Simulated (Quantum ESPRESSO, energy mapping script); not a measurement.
# MnCl2 monolayer: exchange couplings worked by hand

A handful of total energies of MnCl2 monolayer fix a spin model. One order is withheld as a test.

Method: PBE with U = 4.6 eV on Mn d, ortho-atomic projectors, strain in the plane to area × 1; plane waves, U on orthogonalised atomic orbitals unless named otherwise, collinear spin, no spin–orbit coupling, in Quantum ESPRESSO 7.5.

## Step 1: Starting point

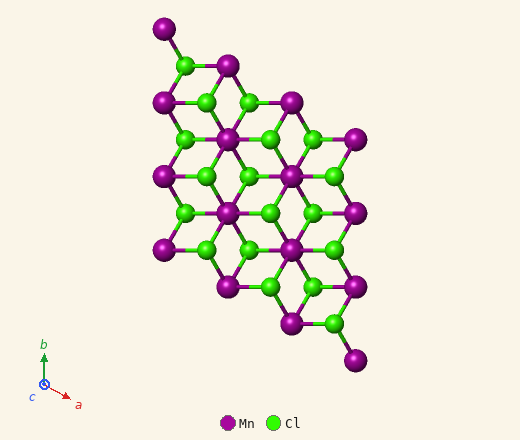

The cell as given, from above (manganese purple, chlorine green). 3×3×1 cells are drawn. Some periodic images of atoms are drawn too.

The cell holds 3 atoms: 1 Mn and 2 Cl. Its edges and angles: a = 3.686 Å, b = 3.686 Å, c = 17.912 Å, α = 90.0°, β = 90.0°, γ = 120.0°. It derives from MnCl2. one layer cut from the bulk crystal, unrelaxed, 15 A of vacuum. Vacuum lies along c.

The potential files are GBRV's for PBE; pw.x takes the functional from them.

## Step 2: Two of the runs

The parallel order and one order with opposed moments, in one cell and on one mesh:

The input, pw.in:

```
&control
  calculation = 'scf'
  prefix = 'pw'
  outdir = './tmp/'
  pseudo_dir = './pseudo/'
  verbosity = 'low'
/
&system
  ibrav = 0
  nat = 9
  ntyp = 2
  ecutwfc = 45
  ecutrho = 360
  nbnd = 67
  occupations = 'smearing'
  smearing = 'fd'
  degauss = 0.00367493
  nspin = 2
  starting_magnetization(1) = 0.3000
/
&electrons
  conv_thr = 2.2e-08
  electron_maxstep = 120
  mixing_beta = 0.3
  mixing_mode = 'plain'
/
ATOMIC_SPECIES
  Mn 54.9380 Mn.upf
  Cl 35.4500 Cl.upf
CELL_PARAMETERS angstrom
  3.68600021 0.00000000 0.00000000
  -5.52900031 9.57650946 0.00000000
  0.00000000 0.00000000 17.91166700
ATOMIC_POSITIONS crystal
  Mn 0.00000000 0.00000000 0.50000000
  Mn 0.00000000 0.33333333 0.50000000
  Mn 0.00000000 0.66666667 0.50000000
  Cl 0.66666667 0.11111111 0.58127800
  Cl 0.66666667 0.44444444 0.58127800
  Cl 0.66666667 0.77777778 0.58127800
  Cl 0.33333333 0.22222222 0.41872200
  Cl 0.33333333 0.55555556 0.41872200
  Cl 0.33333333 0.88888889 0.41872200
K_POINTS automatic
  9 3 1 0 0 0
HUBBARD {ortho-atomic}
U Mn-3d 4.6
```

Run with:

```console
OMP_NUM_THREADS=1 mpirun -n 4 pw.x -nk 4 -in pw.in > pw.out
```

Output:

```text
Program PWSCF v.7.5 starts
[...]
unit-cell volume          =    4266.7304 (a.u.)^3
     number of atoms/cell      =            9
[...]
number of electrons       =        87.00
     number of Kohn-Sham states=           67
     kinetic-energy cutoff     =      45.0000  Ry
     charge density cutoff     =     360.0000  Ry
     scf convergence threshold =      2.2E-08
[...]
xc contribution           =    -136.92676779 Ry
     ewald contribution        =     835.46092720 Ry
     Hubbard energy            =       0.10551629 Ry
     total magnetization       =    15.00 Bohr mag/cell
     absolute magnetization    =    15.00 Bohr mag/cell
     convergence has been achieved in  11 iterations
=------------------------------------------------------------------------------=
   JOB DONE.
=------------------------------------------------------------------------------=
[key lines of the parts left out:]
!    total energy              =    -833.96276805 Ry
the Fermi energy is    -1.6136 ev
```

It took 5 min on 4 MPI ranks of Arm Neoverse V1, shared host; peak memory 3.5 GiB; 20 min of CPU time.

pw.in: that of step 2 with these lines changed.

```diff
@@ -10,6 +10,6 @@
   nat = 9
-  ntyp = 2
+  ntyp = 3
   ecutwfc = 45
   ecutrho = 360
-  nbnd = 67
+  nbnd = 62
   occupations = 'smearing'
@@ -19,2 +19,3 @@
   starting_magnetization(1) = 0.3000
+  starting_magnetization(2) = -0.3000
 /
@@ -27,3 +28,4 @@
 ATOMIC_SPECIES
-  Mn 54.9380 Mn.upf
+  Mn1 54.9380 Mn.upf
+  Mn2 54.9380 Mn.upf
   Cl 35.4500 Cl.upf
@@ -34,5 +36,5 @@
 ATOMIC_POSITIONS crystal
-  Mn 0.00000000 0.00000000 0.50000000
-  Mn 0.00000000 0.33333333 0.50000000
-  Mn 0.00000000 0.66666667 0.50000000
+  Mn1 0.00000000 0.00000000 0.50000000
+  Mn1 0.00000000 0.33333333 0.50000000
+  Mn2 0.00000000 0.66666667 0.50000000
   Cl 0.66666667 0.11111111 0.58127800
@@ -46,2 +48,3 @@
 HUBBARD {ortho-atomic}
-U Mn-3d 4.6
+U Mn1-3d 4.6
+U Mn2-3d 4.6
```

Output:

```text
[banner, memory and clock lines left out]
Program PWSCF v.7.5 starts
[...]
unit-cell volume          =    4266.7304 (a.u.)^3
     number of atoms/cell      =            9
[...]
number of electrons       =        87.00
     number of Kohn-Sham states=           62
     kinetic-energy cutoff     =      45.0000  Ry
     charge density cutoff     =     360.0000  Ry
[...]
The total energy is F=E-TS. E is the sum of the following terms:
     one-electron contribution =   -3066.19012148 Ry
     hartree contribution      =    1533.58370874 Ry
     xc contribution           =    -136.92378303 Ry
     ewald contribution        =     835.46092720 Ry
     Hubbard energy            =       0.10613438 Ry
     total magnetization       =     5.00 Bohr mag/cell
     absolute magnetization    =    14.82 Bohr mag/cell
     convergence has been achieved in  11 iterations
[key lines of the parts left out:]
!    total energy              =    -833.96313420 Ry
the Fermi energy is    -2.3184 ev
```

The job ended after 4.6 min (4 MPI ranks; peak memory 3.6 GiB).

At zero occupation width the energies are -11346.64150 and -11346.64648 eV for 3 Mn atoms, so ΔE = 1000 × (-11346.64648 − (-11346.64150)) / 3 = -1.66 meV a magnetic atom.

## Step 3: The orders used, and who is opposed

Each order is measured in this way from the parallel run of its own cell. n counts, for a mean magnetic atom, the neighbours of each shell whose moment is opposed.

| order | ΔE (meV) | n at 3.69 Å (of 6) | n at 6.38 Å (of 6) |
| --- | --- | --- | --- |
| compensated +− in cell A | ? | 4 | 4 |
| uncompensated ++− in cell B | -1.66 | 2.67 | 4 |
| uncompensated ++− in cell C | -2.34 | 4 | 0 |

Wanted: the couplings, and ΔE of the order “compensated +− in cell A”.

## Step 4: The equations

With E = −Σ J e·e over ordered pairs of unit vectors, an atom's energy is −Σ J (z − 2n), since each opposed neighbour turns +1 into −1. Against the parallel order, ΔE = 2 Σ n J:

- 5.34 J₁ + 8 J₂ = -1.66
- 8 J₁ = -2.34

Cramer's rule: the determinant of the left side is D = -64.00; with the column of each J replaced by the energies it is D₁ = 18.72 and D₂ = 0.7844. So J₁ = -0.292 meV and J₂ = -0.0123 meV.

## Step 5: The order left out

ΔE = 8 × (-0.292) + 8 × (-0.0123) = -2.44 meV.

## Step 6: Outcome

```json
{
  "J₁, Mn–Mn at 3.69 Å": "-0.292 meV",
  "J₂, Mn–Mn at 6.38 Å": "-0.0123 meV",
  "ΔE predicted for the withheld order": "-2.44 meV",
  "ΔE of the withheld run": "-2.05 meV"
}
```

The hand solution predicts -2.44 meV and the withheld run gave -2.05 meV, a miss of 0.39 meV on a scale of 2.34 meV. Farther shells, terms beyond the Heisenberg form or the mesh can cause that. A least-squares fit to all 3 orders gives -0.285 and 0.00560 meV. This set was picked because its moments stay put and its equations are well conditioned; many sets are less well behaved. Shells left out of the hand model add to these values wherever the orders used reverse them, so each J is partly a sum. A fit with one more shell, at 7.37 Å, gives -0.24, -0.012 and -0.049 meV and 6.22 K in mean field.

[Logs and program files are shortened in this print: banners, set-up blocks, solver, clock and traceback lines can be left out without a mark of their own.]

[Logs are printed without paths, hosts, clocks, repeated set-up lines and the standing remarks that a program may print on its own settings, such as how far it seeks lower states.]

[Hosts, paths, dates, database ids (printed as entryN), source tags and the programs' standing remarks are cut or masked in the printed files.]

[Where a cell is said to come from a database of computed structures, the database is the Materials Project.]
